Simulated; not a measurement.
# Single-point calculation of Li

System: Li (1 atom in the cell).
Method: DFT, PBE, plane waves, PAW, no spin polarisation.

The structure was made by a generator, so it may or may not be a known phase. Figures and captions count atoms from 1; the log counts them from 0 in places.

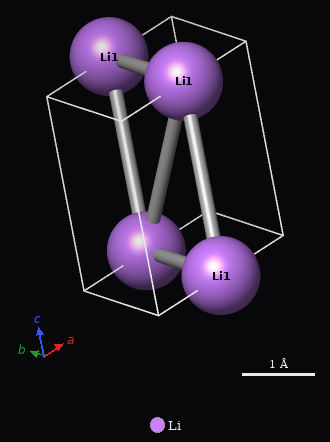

The input geometry (ball-and-stick view of the reduced cell, seen slightly off an axis; atoms are numbered from 1 in the order of the input).

## Key numbers

- outcome: converged
- space group (tolerance 0.01 Å): R-3m (166)
- electrons treated: 3
- free energy: −204.6813 eV
- Fermi energy: 1.364 eV
- gap on the k-point mesh: none (metallic)
- pressure: 1.53 GPa
- largest force (length of the vector): under 0.001 eV/Å
- hardware: 1 thread of Arm Neoverse V1, 24 GiB of memory available, shared host
- wall time: 19 s
- peak memory: 0.68 GiB

## Notes

Settings chosen away from the usual ones: basis.xc_grid set to 4.

## The input
```yaml
crystal:
  lattice:
    - [2.5670384879, -1.4821309116, -0.0628097099]
    - [2.5670384879, 1.4821309116, -0.0628097099]
    - [-1.6457610969, 0.0, 2.4553421931]
  atoms:
    - { symbol: Li, position: [0.0, 0.0, 0.5] }
basis:
  ecutwfc: 420
  xc_grid: 4
kpoints:
  mp_grid: { grid: [22, 22, 22] }
hamiltonian:
  xc: pbe
scf:
  occupations: { method: gaussian, width: 0.1 }
output:
  forces: true
  eigenvalues: true
  stress: true
```

Command:
```bash
dft run input.yaml --threads 1 --pin off --max-ram 2560MiB --backend cpu --events-out ev --progress --plain --runs-dir out
```

## The program's output
```
Engine: dft, aarch64-unknown-linux-gnu
Pseudopotentials: kind: paw
Pseudopotential: Li, paw, valence charge 3, recommended cutoff 420 eV (normal), Li.paw
Functional definition: PBE
  parameter kappa = 0.804
  parameter beta = 0.06672455060314922
  exchange = pbe_x(kappa = kappa, mu = beta*pi^2/3)
  correlation = pbe_c(beta = beta)
Crystal: 1 atoms, lattice volume = 18.377 Å³
Basis set: ecut = 420 eV, 339 PW (Γ), exchange–correlation on 80×80×80 points (64 copies of the dense FFT grid, shifted against one another)
Bands: 6, of which v1, the nominal top of the filled ones, is band 2 counted from 1 (1 counted from 0)
Symmetry: 4 space group operations
Space group: C2/m (ITA 12), of the structure as read, at distance tolerance 2.6e-5 Å
k-points: 2796 of 10648
Non-local potential: Li, projectors of the file, l = 0: 3, l = 1: 2, l = 2: 1
PAW form: soft (Blöchl's): semilocal exchange-correlation on the pseudo side does not see the compensation charge
PAW one-centre angular grid: Li, 110 points (default); XC on 64 Gauss nodes
Initial density: superposition of atomic densities (neutral atoms: chi_scale 0, normalization atom), corrected by the library's trained network
Initial wavefunctions: pseudopotential atomic-orbital guess
Functional: x = pbe(κ = 0.804, μ = 0.2195149727645171), c = pbe(β = 0.06672455060314922)
SCF iter   1: F=—  HF=-204.681298 eV  |F-HF|=—  |Δ(HF+E_count)|=         —  Δρ=2.50e-4  dr2=1.13e-5  ethr=1.77e-3  ⟨swp⟩=4.1  Hψ=127999  notcnv=0
preconditioner: auto → none  [metal: Δε(μ)=0.006 eV  Ē_g=11.215 eV  σ=0.100 eV  W_gap=0.03  n_scr=0 (ndim 8)  ℏωp=8.7 eV  f_vac=0.000  D(μ)=0.46/eV (n_scr^D=0)]
SCF iter   2: F=—  HF=-204.681299 eV  |F-HF|=—  |Δ(HF+E_count)|=   1.10e-6  Δρ=1.26e-4  dr2=2.91e-6  ethr=3.75e-7  ⟨swp⟩=1.9  Hψ=41856  notcnv=0
iter 3 did not close the SCF: its close was put off for the readings that it lacked (scf_convergence_deferred on its scf_iter line)
SCF iter   3: F=-204.681300 eV  HF=-204.681300 eV  |F-HF|=3.24e-10  |Δ(HF+E_count)|=   1.09e-6  Δρ=5.82e-6  dr2=3.71e-9  ethr=9.69e-8  ⟨swp⟩=2.0  Hψ=19828  notcnv=0
iter 4 did not close the SCF: its close was put off for the readings that it lacked (scf_convergence_deferred on its scf_iter line)
SCF iter   4: F=-204.681300 eV  HF=-204.681300 eV  |F-HF|=1.11e-10  |Δ(HF+E_count)|=  8.66e-10  Δρ=8.20e-7  dr2=1.00e-10  ethr=1.24e-10  ⟨swp⟩=2.2  Hψ=20055  notcnv=0
iter 5 did not close the SCF: its close was put off for the readings that it lacked (scf_convergence_deferred on its scf_iter line)
SCF iter   5: F=-204.681300 eV  HF=-204.681300 eV  |F-HF|=7.39e-13  |Δ(HF+E_count)|=  1.18e-10  Δρ=9.84e-8  dr2=1.55e-12  ethr=3.34e-12  ⟨swp⟩=1.5  Hψ=17231  notcnv=0
SCF iter   6: F=-204.681300 eV  HF=-204.681300 eV  |F-HF|=2.84e-14  |Δ(HF+E_count)|=  7.96e-13  Δρ=4.55e-9  dr2=2.46e-15  ethr=1.00e-12  ⟨swp⟩=1.7  Hψ=51210  notcnv=0
SCF 1 converged in 6 iterations: F = -204.681300 eV  dr2 = 2.46e-15
  greatest PAW one-centre occupation: 1.000 electrons in one spin orbital (limit 2), on the Li atom at site 0 (counted from 0), in its partial waves of l = 0
```

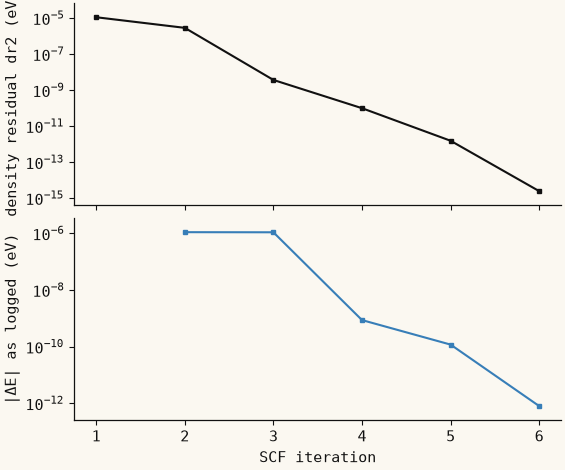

Convergence of the self-consistent field: density residual dr2 and size of the energy change against the SCF iteration. The residual falls at every step.

```
SCF converged after 6 iterations
Free energy (F): -204.681300 eV
Harris-Foulkes:  -204.681300 eV  (|F-HF|=2.84e-14)
Internal energy: -204.679002 eV  (E = F + TS)
E sigma→0 (E₀):  -204.680151 eV
Entropy (-TS):   -0.002298 eV (-2.298 meV/atom)
Fermi energy:    1.364140 eV
--- Per-component energies (eV) ---
  E_band       = -90.040039
  E_kinetic    = 21.557120
  E_local      = -129.134806  (includes V_loc(G=0)·N_el)
  E_nonlocal   = -33.198648
  E_hartree    = 38.270502
  E_xc         = -10.227052
  E_vxc        = -13.170887  (∫ρ·V_xc dr)
  E_paw        = -21.024790  (= ΣΔE_a)
  E_vpaw       = -12.633836  (= ΣTr[D̂ρ^β])
  E_aug_tail   = 0.000014  (compensation charges beyond the density's cutoff)
  E_ewald      = -70.921342
  E_smearing   = -0.002298  (= −TS)
  E_closure    = -0.000000  (closes the sum)
  Σ components = -204.681300   (vs F -204.681300, Δ=0.00e0)
--- Forces (eV/Å), atoms counted from 1 ---
  atom   1  Li    -0.00000000     0.00000000     0.00000000
  max |Σ_I F_I| component: 2.37e-30 eV/Å
--- Stress (GPa, compression-positive) ---
        1.518970      -0.000000      -0.014603
       -0.000000       1.502810       0.000000
       -0.014603       0.000000       1.571561
  P = ⅓ Tr σ = 1.5311 GPa (15.311 kbar)
--- Band table (eV; the first three rows and the last of 2796) ---
  k-point 0: bands = ["-45.0022", "-2.3481", "16.7007", "16.7270", "16.7764", "20.7156"]
  k-point 1: bands = ["-45.0016", "-2.3097", "16.3146", "16.6019", "16.6277", "20.2114"]
  k-point 2: bands = ["-45.0001", "-2.1945", "15.1456", "16.3540", "16.3748", "19.9221"]
  k-point 2795: bands = ["-44.9756", "1.2935", "4.5966", "14.8740", "14.8847", "18.9777"]
```
